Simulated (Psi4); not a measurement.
# Run report: HfHCl₃O, single-point calculation

- system: HfHCl₃O, SMILES Cl[Hf](Cl)(Cl)O
- method: CAM-B3LYP/def2-SVP, RKS, core potentials def2 (Psi4 1.11)

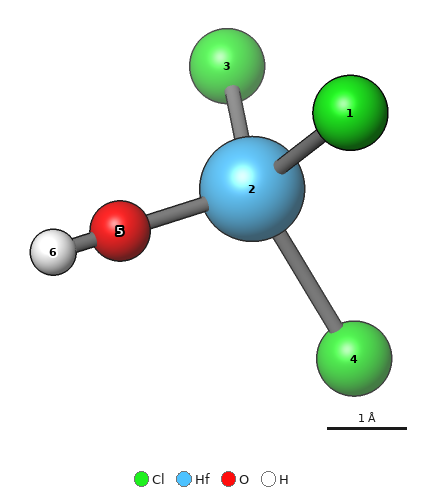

**Figure 1.** The input geometry (ball-and-stick view, seen at a tilt; atoms are numbered from 1 in the order of the input). Sticks mark near contacts. Bond lengths as drawn: Cl–Hf 2.34 to 2.69 Å, Hf–O 1.88 Å and H–O 0.95 Å.

**Summary**

```csv
quantity,value
outcome,converged
total energy,−1504.218256 hartree
basis functions,105
HOMO,−9.73 eV
LUMO,−0.81 eV
dipole moment,4.05 D
hardware,"1 thread of AMD EPYC (Zen 3), 128 GiB of memory available, shared host"
wall time,9 s
peak memory,0.65 GiB
```

**The input (cl3hhfo.py)**
```python
import psi4

psi4.set_memory('1600 MB')
psi4.set_num_threads(1)
psi4.set_output_file('output.dat', False)

molecule = psi4.geometry("""
0 1
Cl
Hf 1 2.336828
Cl 2 2.336802 1 109.73163
Cl 2 2.6873 3 109.7253 1 -120.63449
O 2 1.881468 3 109.21241 1 119.67939
H 5 0.95258 1 140.16196 2 -179.98239
units angstrom
symmetry c1
""")

psi4.set_options({
    'basis': 'def2-SVP',
})

e = psi4.energy("CAM-B3LYP")
print('E =', round(e, 9))
```

Launched with:
```bash
python cl3hhfo.py
```

**Log**
```
Psi4 1.11 release

   => Loading Basis Set <=

    Name: DEF2-SVP
    Role: ORBITAL
    Keyword: BASIS

    !!!  WARNING: ECP capability is in beta. Please check occupations closely.  !!!

         ---------------------------------------------------------
                                   SCF
                              RKS Reference
                        1 Threads,   1525 MiB Core
         ---------------------------------------------------------

  ==> Geometry <==

    Molecular point group: c1
    Full point group: C1

    Geometry (in Angstrom), charge = 0, multiplicity = 1:

       Center              X                  Y                   Z               Mass
    ------------   -----------------  -----------------  -----------------  -----------------
         CL          -0.162590048615     0.054454859394    -2.298505885180    34.968852682000
         HF          -0.162590048615     0.054454859394     0.038322114820   179.946557000000
         CL          -0.162590048615    -2.145140195789     0.827261390314    34.968852682000
         CL           2.013979108936     1.343375084433     0.945412323059    34.968852682000
         O           -1.706186710789     0.934244065193     0.657355339221    15.994914619570
         H           -2.488064450392     1.379667648267     0.969883239342     1.007825032230

  Running in c1 symmetry.

  Rotational constants: A =      0.04455  B =      0.03881  C =      0.02974 [cm^-1]
  Rotational constants: A =   1335.58360  B =   1163.36025  C =    891.53345 [MHz]
  Nuclear repulsion =  347.781679489388409

  Charge       = 0
  Multiplicity = 1
  Electrons    = 72
  Nalpha       = 36
  Nbeta        = 36

  ==> Algorithm <==

  SCF Algorithm Type is DF.
  DIIS enabled.
  MOM disabled.
  Fractional occupation disabled.
  Guess Type is SAD.
  Energy threshold   = 1.00e-06
  Density threshold  = 1.00e-06
  Integral threshold = 1.00e-12

  ==> Primary Basis <==

  Basis Set: DEF2-SVP
    Blend: DEF2-SVP
    Number of shells: 45
    Number of basis functions: 105
    Number of Cartesian functions: 114
    Spherical Harmonics?: true
    Max angular momentum: 3

  Core potential: DEF2-SVP
    Number of shells: 4
    Number of ECP primitives: 10
    Number of ECP core electrons: 60
    Max angular momentum: 3

  ==> DFT Potential <==

   => LibXC <=

    Version 7.1.2

   => Composite Functional: CAM-B3LYP <=

    CAM-B3LYP Hyb-GGA Exchange-Correlation Functional

    Deriv               =              1
    GGA                 =           TRUE
    Meta                =          FALSE

    Exchange Hybrid     =           TRUE
    MP2 Hybrid          =          FALSE

   => Exchange Functionals <=

    0.3500         Becke 88 [omega = 0.3300]
    0.4600   Short-range recipe for B88 functional - erf [omega = 0.3300]

   => Exact (HF) Exchange <=

    0.4600            HF,LR [omega = 0.3300]
    0.1900               HF

   => Correlation Functionals <=

    0.1900   Vosko, Wilk & Nusair (VWN5)
    0.8100   Lee, Yang & Parr

   => LibXC Density Thresholds  <==

    XC_HYB_GGA_XC_CAM_B3LYP:  1.00E-14

   => Molecular Quadrature <=

    Radial Scheme          =       TREUTLER
    Pruning Scheme         =           NONE
    Nuclear Scheme         =       TREUTLER

    Blocking Scheme        =         OCTREE
    BS radius alpha        =              1
    Pruning alpha          =              1
    Radial Points          =             75
    Spherical Points       =            302
    Total Points           =         130336
    Total Blocks           =           1082
    Max Points             =            256
    Max Functions          =             97
    Weights Tolerance      =       1.00E-15

   => Loading Basis Set <=

    Name: (DEF2-SVP AUX)
    Role: JKFIT
    Keyword: DF_BASIS_SCF

  ==> Integral Setup <==

  DFHelper Memory: AOs need 0.166 GiB; user supplied 0.866 GiB.
  SCF_SUBTYPE=INCORE selected. In-core MEM_DF algorithm will be used.
  Using in-core AOs.

  ==> MemDFJK: Density-Fitted J/K Matrices <==

    J tasked:                   Yes
    K tasked:                   Yes
    wK tasked:                  Yes
    Omega:                3.300E-01
    Memory [MiB]:               886
    Algorithm:                 Core
    Schwarz Cutoff:           1E-12
    Mask sparsity (%):       8.7075
    Fitting Condition:        1E-10

   => Auxiliary Basis Set <=

  Basis Set: (DEF2-SVP AUX)
    Blend: DEF2-UNIVERSAL-JKFIT
    Number of shells: 190
    Number of basis functions: 706
    Number of Cartesian functions: 919
    Spherical Harmonics?: true
    Max angular momentum: 6

  Cached 100.0% of DFT collocation blocks in 0.252 [GiB].

  Minimum eigenvalue in the overlap matrix is 1.0723597066E-02.
  Reciprocal condition number of the overlap matrix is 2.6634687166E-03.
    Using symmetric orthogonalization.

  ==> Pre-Iterations <==

  SCF Guess: Superposition of Atomic Densities via on-the-fly atomic UHF (no occupation information).

   -------------------------
    Irrep   Nso     Nmo
   -------------------------
     A        105     105
   -------------------------
    Total     105     105
   -------------------------

  ==> Iterations <==

                           Total Energy        Delta E     RMS |[F,P]|

   @DF-RKS iter SAD: -1503.37835684072502   -1.50338e+03   0.00000e+00
   @DF-RKS iter   1: -1503.94409298640971   -5.65736e-01   7.39707e-03 DIIS/ADIIS
   @DF-RKS iter   2: -1503.32365731763116    6.20436e-01   1.40474e-02 DIIS/ADIIS
   @DF-RKS iter   3: -1504.21162716019899   -8.87970e-01   1.07890e-03 DIIS/ADIIS
   @DF-RKS iter   4: -1504.21774510043747   -6.11794e-03   3.26093e-04 DIIS/ADIIS
   @DF-RKS iter   5: -1504.21815425733826   -4.09157e-04   1.20518e-04 DIIS/ADIIS
   @DF-RKS iter   6: -1504.21824692202154   -9.26647e-05   3.40642e-05 DIIS
   @DF-RKS iter   7: -1504.21825499451052   -8.07249e-06   7.39839e-06 DIIS
   @DF-RKS iter   8: -1504.21825550783433   -5.13324e-07   2.06097e-06 DIIS
   @DF-RKS iter   9: -1504.21825555148007   -4.36457e-08   7.18652e-07 DIIS
  Energy and wave function converged.

  ==> Post-Iterations <==

   Electrons on quadrature grid:
      Ntotal   =   71.9999992605 ; deviation = -7.395e-07

    Orbital Energies [Eh]
    ---------------------

    Doubly Occupied:

       1A   -101.587336     2A   -101.587317     3A   -101.542524
       4A    -19.262399     5A     -9.543069     6A     -9.543057
       7A     -9.493793     8A     -7.308023     9A     -7.308013
      10A     -7.305732    11A     -7.305720    12A     -7.305377
      13A     -7.305370    14A     -7.260019    15A     -7.256362
      16A     -7.256197    17A     -2.650682    18A     -1.494180
      19A     -1.483877    20A     -1.479103    21A     -1.081831
      22A     -0.904527    23A     -0.897254    24A     -0.841968
      25A     -0.632813    26A     -0.476586    27A     -0.472765
      28A     -0.464216    29A     -0.446730    30A     -0.430848
      31A     -0.416874    32A     -0.414983    33A     -0.403296
      34A     -0.395381    35A     -0.358132    36A     -0.357738

    Virtual:

      37A     -0.029774    38A     -0.028714    39A     -0.007596
      40A      0.007162    41A      0.012574    42A      0.014662
      43A      0.055218    44A      0.068115    45A      0.070777
      46A      0.147733    47A      0.169232    48A      0.209545
      49A      0.210909    50A      0.231349    51A      0.235339
      52A      0.237709    53A      0.496270    54A      0.538434
      55A      0.563834    56A      0.606569    57A      0.636959
      58A      0.643353    59A      0.653905    60A      0.686430
      61A      0.688447    62A      0.710007    63A      0.727119
      64A      0.729776    65A      0.769849    66A      0.829725
      67A      0.845326    68A      0.845934    69A      0.858587
      70A      0.872371    71A      0.874133    72A      0.888336
      73A      0.893286    74A      0.895034    75A      0.936204
      76A      0.937582    77A      0.941083    78A      0.975320
      79A      1.017439    80A      1.029711    81A      1.041418
      82A      1.048514    83A      1.085219    84A      1.115721
      85A      1.128095    86A      1.148347    87A      1.157995
      88A      1.178656    89A      1.186848    90A      1.203854
      91A      1.254409    92A      1.378252    93A      1.428518
      94A      1.556862    95A      1.631243    96A      1.637830
      97A      1.791543    98A      2.357861    99A      2.656843
     100A      2.657990   101A      3.030306   102A      3.033415
     103A      3.774068   104A     71.062241   105A    705.590289

    Final Occupation by Irrep:
              A
    DOCC [    36 ]
    NA   [    36 ]
    NB   [    36 ]

  @DF-RKS Final Energy: -1504.21825555148007

   => Energetics <=

    Nuclear Repulsion Energy =            347.7816794893884094
    One-Electron Energy =               -2783.3767735902274580
    Two-Electron Energy =                1006.9412929714552547
    DFT Exchange-Correlation Energy =     -75.5644544220963468
    Empirical Dispersion Energy =           0.0000000000000000
    VV10 Nonlocal Energy =                  0.0000000000000000
    Total Energy =                      -1504.2182555514800697

Computation Completed

Properties will be evaluated at   0.000000,   0.000000,   0.000000 [a0]

Properties computed using the SCF density matrix

 Multipole Moments:

 ------------------------------------------------------------------------------------
     Multipole            Electronic (a.u.)      Nuclear  (a.u.)        Total (a.u.)
 ------------------------------------------------------------------------------------

 L = 1.  Multiply by 2.5417464519 to convert [e a0] to [Debye]
 Dipole X            :        -21.6474713           20.0706763           -1.5767950
 Dipole Y            :          6.2199555           -6.0418244            0.1781311
 Dipole Z            :          4.3776087           -4.2529337            0.1246750
 Magnitude           :                                                    1.5917151

 ------------------------------------------------------------------------------------

	total time  =          8 seconds =       0.13 minutes
```

**Standard output**
```
E = -1504.218255551
```

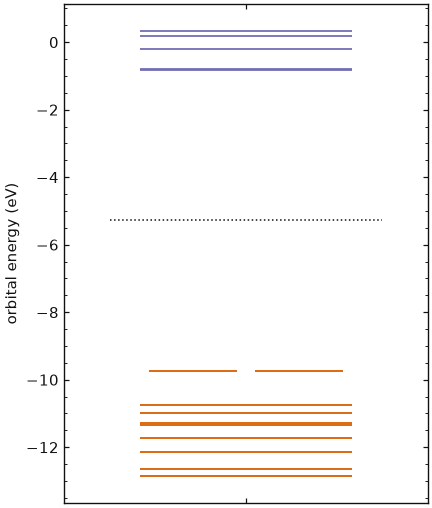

**Figure 2.** Orbital energies near the frontier; the dotted line parts filled from empty levels, and levels within 0.02 eV of each other stand side by side. Highest filled −9.73 eV, lowest empty −0.81 eV, 8.92 eV apart.
